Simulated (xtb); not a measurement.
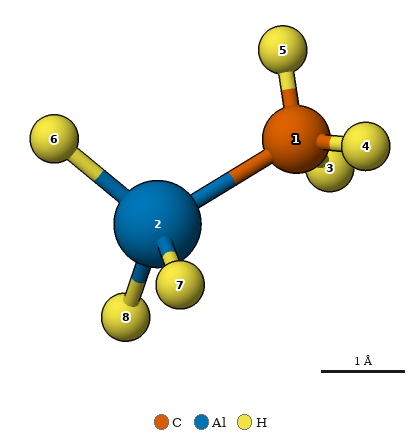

Figure 1. The input geometry (ball-and-stick view, seen at an oblique angle; atoms are numbered from 1 in the order of the input). Sticks mark near contacts. Bond lengths as drawn: Al–C 2.05 Å, Al–H 1.63 Å and C–H 1.10 Å.

## Geometry relaxation, with input and output: CH₆Al (charge −1) (part 1 of 2)

- system: CH₆Al, charge −1
- method: GFN2-xTB, GBSA solvent thf (xtb 6.7.1)

The geometry was optimised with GFN2-xTB.

What the program printed
```
* xtb version 6.7.1
   ID    Z sym.   atoms
    1    6 C      1
    2   13 Al     2
    3    1 H      3-8

           -------------------------------------------------
          |                Calculation Setup                |
           -------------------------------------------------

          program call               : xtb input.xyz --input xtb.inp --opt --gbsa thf --chrg -1 --uhf 0 --gfn 2
          coordinate file            : input.xyz
          omp threads                :                     1

           -------------------------------------------------
          |                 G F N 2 - x T B                 |
           -------------------------------------------------

      * Hamiltonian:
        H0-scaling (s, p, d)           1.850000    2.230000    2.230000
        zeta-weighting                 0.500000
      * Dispersion:
        s8                             2.700000
        a1                             0.520000
        a2                             5.000000
        s9                             5.000000
      * Repulsion:
        kExp                           1.500000    1.000000
        rExp                           1.000000
      * Coulomb:
        alpha                          2.000000
        third order                    shell-resolved
        anisotropic                    true
        a3                             3.000000
        a5                             4.000000
        cn-shift                       1.200000
        cn-exp                         4.000000
        max-rad                        5.000000

      * Solvation model:               GBSA
        Solvent                        thf
        Parameter file                 internal GFN2-xTB/GBSA
        Dielectric constant                7.6000E+00
        Reference state                gsolv [1 M gas/solution]
        Free energy shift                  3.3994E-03 Eh       2.1331E+00 kcal/mol
        Temperature                        2.9815E+02 K
        Density                            8.8300E-01 kg/L
        Solvent mass                       7.2106E+01 g/mol
        Interaction kernel             Still
        Born radius scaling (c1)           1.5128E+00
        Born radii integrator          GBOBC
        Born offset                        6.0704E-04 a0       1.1471E-03 AA
        H-bond correction              true
        Ion screening                  false
        Surface tension                    1.0000E-05 Eh       1.5569E+01 dyn/cm
        Grid points                               974 per atom

          ...................................................
          :                      SETUP                      :
          :.................................................:
          :  # basis functions                  20          :
          :  # atomic orbitals                  19          :
          :  # shells                           11          :
          :  # electrons                        14          :
          :  max. iterations                   250          :
          :  Hamiltonian                  GFN2-xTB          :
          :  restarted?                      false          :
          :  GBSA solvation                   true          :
          :  PC potential                    false          :
          :  electronic temp.          300.0000000     K    :
          :  accuracy                    1.0000000          :
          :  -> integral cutoff          0.2500000E+02      :
          :  -> integral neglect         0.1000000E-07      :
          :  -> SCF convergence          0.1000000E-05 Eh   :
          :  -> wf. convergence          0.1000000E-03 e    :
          :  Broyden damping             0.4000000          :
          :  net charge                         -1          :
          :  unpaired electrons                  0          :
          ...................................................

 iter      E             dE          RMSdq      gap      omega  full diag
   1     -6.5303292 -0.653033E+01  0.769E+00    4.77       0.0  T
   2     -6.6102976 -0.799684E-01  0.632E+00    5.51       1.0  T
   3     -6.6360846 -0.257870E-01  0.279E+00    5.56       1.0  T
   4     -6.6431660 -0.708136E-02  0.868E-01    5.91       1.0  T
   5     -6.6426458  0.520127E-03  0.113E+00    6.09       1.0  T
   6     -6.6439695 -0.132364E-02  0.458E-01    5.99       1.0  T
   7     -6.6442933 -0.323873E-03  0.127E-01    5.97       1.0  T
   8     -6.6442971 -0.378506E-05  0.247E-02    5.97       1.4  T
   9     -6.6442983 -0.113560E-05  0.214E-03    5.97      16.5  T
  10     -6.6442983 -0.132354E-07  0.155E-03    5.97      22.8  T
  11     -6.6442983 -0.497646E-11  0.568E-04    5.97      62.3  T
  12     -6.6442983 -0.118918E-08  0.106E-04    5.97     334.9  T

   *** convergence criteria satisfied after 12 iterations ***

         #    Occupation            Energy/Eh            Energy/eV
      -------------------------------------------------------------
         1        2.0000           -0.5296517             -14.4126
         2        2.0000           -0.4716571             -12.8344
         3        2.0000           -0.4197657             -11.4224
         4        2.0000           -0.4197500             -11.4220
         5        2.0000           -0.3883006             -10.5662
         6        2.0000           -0.3882900             -10.5659
         7        2.0000           -0.3283387              -8.9346 (HOMO)
         8                         -0.1090278              -2.9668 (LUMO)
         9                         -0.1027884              -2.7970
        10                         -0.1027331              -2.7955
        11                         -0.0119474              -0.3251
        12                         -0.0119032              -0.3239
       ...                                ...                  ...
        19                          0.8682619              23.6266
      -------------------------------------------------------------
                  HL-Gap            0.2193109 Eh            5.9678 eV
             Fermi-level           -0.2186833 Eh           -5.9507 eV

 SCC (total)                   0 d,  0 h,  0 min,  0.008 sec
 SCC setup                      ...        0 min,  0.001 sec (  9.797%)
 Dispersion                     ...        0 min,  0.000 sec (  1.011%)
 classical contributions        ...        0 min,  0.000 sec (  0.331%)
 integral evaluation            ...        0 min,  0.001 sec ( 11.532%)
 iterations                     ...        0 min,  0.004 sec ( 52.384%)
 molecular gradient             ...        0 min,  0.002 sec ( 21.998%)
 printout                       ...        0 min,  0.000 sec (  2.516%)

         :::::::::::::::::::::::::::::::::::::::::::::::::::::
         ::                     SUMMARY                     ::
         :::::::::::::::::::::::::::::::::::::::::::::::::::::
         :: total energy              -6.580302603952 Eh    ::
         :: total w/o Gsasa/hb        -6.560579663342 Eh    ::
         :: gradient norm              0.026329793296 Eh/a0 ::
         :: HOMO-LUMO gap              5.967753130131 eV    ::
         ::.................................................::
         :: SCC energy                -6.644297140266 Eh    ::
         :: -> isotropic ES            0.148291522612 Eh    ::
         :: -> anisotropic ES          0.014040437605 Eh    ::
         :: -> anisotropic XC          0.002926533780 Eh    ::
         :: -> dispersion             -0.007101098432 Eh    ::
         :: -> Gsolv                  -0.105782264937 Eh    ::
         ::    -> Gelec               -0.086059324327 Eh    ::
         ::    -> Gsasa               -0.007402730902 Eh    ::
         ::    -> Ghb                 -0.015719574766 Eh    ::
         ::    -> Gshift               0.003399365057 Eh    ::
         :: repulsion energy           0.063994536314 Eh    ::
         :: add. restraining           0.000000000000 Eh    ::
         :: total charge              -1.000000000000 e     ::
         :::::::::::::::::::::::::::::::::::::::::::::::::::::

      -----------------------------------------------------------
     |                   =====================                   |
     |                        A N C O P T                        |
     |                   =====================                   |
     |               Approximate Normal Coordinate               |
     |                Rational Function Optimizer                |
      -----------------------------------------------------------
      -----------------------------------------------------------
     |                   =====================                   |
     |                        A N C O P T                        |
     |                   =====================                   |
     |               Approximate Normal Coordinate               |
     |                Rational Function Optimizer                |
      -----------------------------------------------------------

          ...................................................
          :                      SETUP                      :
          :.................................................:
          :   optimization level            normal          :
          :   max. optcycles                   200          :
          :   ANC micro-cycles                  20          :
          :   degrees of freedom                18          :
          :.................................................:
          :   RF solver                   davidson          :
          :   write xtbopt.log                true          :
          :   linear?                        false          :
          :   energy convergence         0.5000000E-05 Eh   :
          :   grad. convergence          0.1000000E-02 Eh/α :
          :   maxmium RF displ.          1.0000000          :
          :   Hlow (freq-cutoff)         0.1000000E-01      :
          :   Hmax (freq-cutoff)         5.0000000          :
          :   S6 in model hess.         20.0000000          :
          ...................................................

generating ANC from exact Hessian ...
Using Lindh-Hessian (1995)
 Shifting diagonal of input Hessian by    8.0403586447040497E-003
 Lowest  eigenvalues of input Hessian
    0.000000    0.000000    0.000000    0.000000    0.000000    0.000000
    0.010000    0.010837    0.010837    0.012581    0.013135    0.013136
    0.029821    0.029835    0.075593    0.109462    0.109471    0.156280
 Highest eigenvalues
    0.291676    0.294221    0.294282    0.772928    0.996742    0.996893

........................................................................
.............................. CYCLE    1 ..............................
........................................................................

 iter      E             dE          RMSdq      gap      omega  full diag
   1     -6.6442983 -0.664430E+01  0.569E-05    5.97       0.0  T
   2     -6.6442983 -0.722356E-11  0.515E-05    5.97     685.9  T
   3     -6.6442983 -0.126921E-11  0.187E-05    5.97    1891.3  T
     SCC iter.                  ...        0 min,  0.002 sec
     gradient                   ...        0 min,  0.002 sec
 * total energy  :    -6.5803026 Eh     change       -0.5141132E-10 Eh
   gradient norm :     0.0263297 Eh/α   predicted     0.0000000E+00 (-100.00%)
   displ. norm   :     0.4287692 α      lambda       -0.5815446E-02
   maximum displ.:     0.4115471 α      in ANC's #4, #13, #9, ...

........................................................................
.............................. CYCLE    2 ..............................
........................................................................

 iter      E             dE          RMSdq      gap      omega  full diag
   1     -6.6443909 -0.664439E+01  0.350E+00    6.15       0.0  T
   2     -6.6459402 -0.154934E-02  0.318E+00    6.27       1.0  T
   3     -6.6461363 -0.196047E-03  0.153E+00    6.44       1.0  T
   4     -6.6461070  0.292913E-04  0.991E-01    6.39       1.0  T
   5     -6.6463298 -0.222830E-03  0.575E-02    6.42       1.0  T
   6     -6.6463307 -0.834598E-06  0.224E-02    6.42       1.6  T
   7     -6.6463309 -0.204016E-06  0.160E-03    6.42      22.1  T
   8     -6.6463309 -0.213195E-08  0.564E-04    6.42      62.7  T
   9     -6.6463309 -0.977316E-10  0.104E-04    6.42     340.0  T
     SCC iter.                  ...        0 min,  0.002 sec
     gradient                   ...        0 min,  0.002 sec
 * total energy  :    -6.5820453 Eh     change       -0.1742728E-02 Eh
   gradient norm :     0.0088131 Eh/α   predicted    -0.3442293E-02 (  97.52%)
   displ. norm   :     0.1833431 α      lambda       -0.1317542E-02
   maximum displ.:     0.1755376 α      in ANC's #4, #9, #12, ...

........................................................................
.............................. CYCLE    3 ..............................
........................................................................

 iter      E             dE          RMSdq      gap      omega  full diag
   1     -6.6468045 -0.664680E+01  0.128E+00    6.40       0.0  T
   2     -6.6469803 -0.175867E-03  0.123E+00    6.39       1.0  T
   3     -6.6470213 -0.409251E-04  0.774E-01    6.34       1.0  T
   4     -6.6470131  0.817961E-05  0.340E-01    6.33       1.0  T
   5     -6.6470371 -0.240124E-04  0.191E-02    6.32       1.8  T
   6     -6.6470371 -0.425121E-07  0.486E-03    6.32       7.3  T
   7     -6.6470371 -0.115222E-07  0.458E-04    6.32      77.3  T
   8     -6.6470371 -0.825180E-10  0.212E-04    6.32     166.8  T
     SCC iter.                  ...        0 min,  0.002 sec
     gradient                   ...        0 min,  0.002 sec
 * total energy  :    -6.5827969 Eh     change       -0.7515610E-03 Eh
   gradient norm :     0.0031439 Eh/α   predicted    -0.6809173E-03 (  -9.40%)
   displ. norm   :     0.0371673 α      lambda       -0.9452000E-04
   maximum displ.:     0.0233397 α      in ANC's #4, #12, #9, ...

........................................................................
.............................. CYCLE    4 ..............................
........................................................................

 iter      E             dE          RMSdq      gap      omega  full diag
   1     -6.6469380 -0.664694E+01  0.133E-01    6.31       0.0  T
   2     -6.6469419 -0.391544E-05  0.158E-01    6.32       1.0  T
   3     -6.6469417  0.251203E-06  0.163E-01    6.32       1.0  T
   4     -6.6469436 -0.188813E-05  0.210E-02    6.31       1.7  T
   5     -6.6469437 -0.810490E-07  0.261E-03    6.31      13.5  T
   6     -6.6469437 -0.723382E-09  0.560E-04    6.31      63.1  T
   7     -6.6469437 -0.998499E-10  0.917E-05    6.31     385.5  T
     SCC iter.                  ...        0 min,  0.002 sec
     gradient                   ...        0 min,  0.002 sec
 * total energy  :    -6.5828538 Eh     change       -0.5694185E-04 Eh
   gradient norm :     0.0008834 Eh/α   predicted    -0.4732571E-04 ( -16.89%)
   displ. norm   :     0.0163154 α      lambda       -0.8728513E-05
   maximum displ.:     0.0114964 α      in ANC's #12, #9, #13, ...

........................................................................
.............................. CYCLE    5 ..............................
........................................................................
```

Time and hardware: the xtb run behind this (8 atoms in its input) took 0.13 s on one thread of Intel Xeon at 2.5 GHz (Skylake/Cascade Lake). Command: `xtb input.xyz --input xtb.inp --opt --gbsa thf --chrg -1 --uhf 0 --gfn 2 > out.txt`. The host was shared, so the time is rough.
